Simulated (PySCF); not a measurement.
## HCl: geometry relaxation

System: HCl.
Method: RKS PBE0-D4/def2-TZVP, density fitting (PySCF 2.14.0).

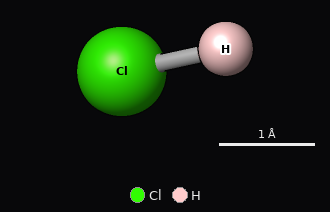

Fig. 1: The input geometry (ball-and-stick view, seen at a tilt).

**Input**
```python
import json, numpy as np
from pyscf import gto, scf, dft, mp, cc
EV, BOHR = 27.211386245988, 0.529177210903
mol = gto.M(atom="""
Cl 2.586354 -1.271090 -0.378820
H 1.803770 -0.947913 0.590887
""", basis="def2-tzvp", charge=0, spin=0, max_memory=8670, verbose=0)
def mean_field(mol, dm=None):
    mf = dft.RKS(mol, xc="pbe0").density_fit()
    mf.conv_tol = 1e-9; mf.grids.level = 4
    mf.kernel(dm0=dm)
    if not mf.converged: mf = mf.newton().run(mf.mo_coeff, mf.mo_occ)
    assert mf.converged
    return mf
def d4(mol):
    from pyscf.dispersion.dftd4 import DFTD4Dispersion
    real = gto.M(atom=[(mol.atom_pure_symbol(i), mol.atom_coord(i)) for i in range(2)], unit='B', charge=mol.charge, spin=None, basis='def2-svp', verbose=0)
    r = DFTD4Dispersion(real, xc="pbe0", atm=True).get_dispersion(grad=True); return r["energy"], r["gradient"]
def energy_and_gradient(mol, dm=None):
    mf = mean_field(mol, dm); e, g = d4(mol)
    return mf, (mf.e_tot + e) * EV, (mf.nuc_grad_method().kernel()[:2] + g) * EV / BOHR
out = {}
# rational-function steps on a BFGS-updated Hessian; the first Hessian (eV/A^2) comes from GFN2-xTB
H = np.load("h0.npy"); x = mol.atom_coords(unit="A").ravel(); dm = old = None; trust = 0.2; steps = []
for it in range(90):
    mol.set_geom_(x.reshape(-1, 3), unit="A"); mf, e, g = energy_and_gradient(mol, dm); g = g.ravel(); dm = mf.make_rdm1()
    print(f"relax step {it + 1}: E = {e:.6f} eV, largest force component {abs(g).max():.4f} eV/A", flush=True); steps.append([e, x.reshape(-1, 3).tolist(), (-g).reshape(-1, 3).tolist()])
    if abs(g).max() < 0.008: out['converged'] = True; break
    if old is not None:
        s, z = x - old[0], g - old[1]
        if s @ z > 1e-8: H = H + np.outer(z, z) / (s @ z) - np.outer(H @ s, H @ s) / (s @ H @ s)
        trust = max(0.03, trust / 2) if e > old[2] + 1e-4 else min(0.35, trust * 1.3)
    w, V = np.linalg.eigh(H); w = np.maximum(abs(w), 0.08); f = V.T @ g; M = np.diag(np.append(w, 0.0)); M[-1, :-1] = M[:-1, -1] = f
    dx = V @ (-f / (w - np.linalg.eigvalsh(M)[0])); big = np.linalg.norm(dx.reshape(-1, 3), axis=1).max(); dx *= min(1, trust / big)
    old = (x, g, e); x = x + dx
out.update(energy=e, forces=steps[-1][2], positions=steps[-1][1], steps=steps)
out['s2'] = mf.spin_square()[0]; out['nelec'] = mol.nelec
print(f"Total energy {out['energy']:.6f} eV, <S^2> {out['s2']:.4f}")
json.dump(out, open("out.json", "w"), default=float)
```

Hardware: 4 threads of AMD EPYC, 23 GiB of memory available, shared host.

Launch command:
```bash
OMP_NUM_THREADS=4 python run.py
```

**Output**
```
relax step 1: E = -12535.320423 eV, largest force component 0.2016 eV/A
relax step 2: E = -12535.321297 eV, largest force component 0.0997 eV/A
relax step 3: E = -12535.321563 eV, largest force component 0.0023 eV/A
```

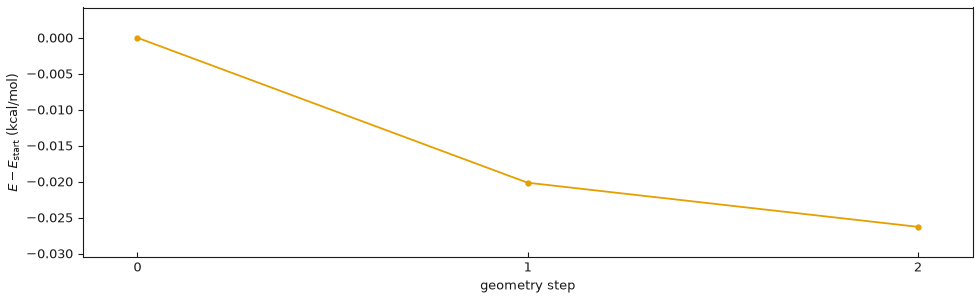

Fig. 2: Progress of the relaxation, step by step (the first geometry is step 0 here and step 1 in the log). The energy falls by 0.03 kcal/mol in 2 geometry steps. Largest force component: 0.2 eV/Å at the start, 0.0023 eV/Å at the end. The largest moves after the best rigid fit, 0.004 Å, are those of Cl1 and H2. By element the largest moves are Cl 0.004 Å, H 0.004 Å. Distances before and after: Cl1–H2 1.287 → 1.279 Å. (Atoms are counted from 1 in the order of the input.)

```
Total energy -12535.321563 eV, <S^2> 0.0000
```

**Trajectory as extended XYZ (Å, eV, eV/Å), 3 frames, from step=1 to step=3**
```
2
Properties=species:S:1:pos:R:3:forces:R:3 step=1 energy=-12535.32042
Cl    2.5864   -1.2711   -0.3788   -0.1627   0.0672   0.2016
H     1.8038   -0.9479    0.5909    0.1627  -0.0672  -0.2016
2
Properties=species:S:1:pos:R:3:forces:R:3 step=2 energy=-12535.32130
Cl    2.5826   -1.2695   -0.3739    0.0805  -0.0332  -0.0997
H     1.8076   -0.9494    0.5862   -0.0805   0.0332   0.0997
2
Properties=species:S:1:pos:R:3:forces:R:3 step=3 energy=-12535.32156
Cl    2.5839   -1.2700   -0.3754   -0.0018   0.0008   0.0023
H     1.8063   -0.9488    0.5878    0.0018  -0.0008  -0.0023
```

**Key numbers**

```json
{"quantity": "outcome", "value": "converged"}
{"quantity": "total energy", "value": "−12535.3216 eV"}
{"quantity": "largest force (length of the vector) at the end", "value": "0.003 eV/Å"}
{"quantity": "wall time", "value": "2 s (CPU time 5.1 s)"}
{"quantity": "peak memory", "value": "0.35 GiB"}
```
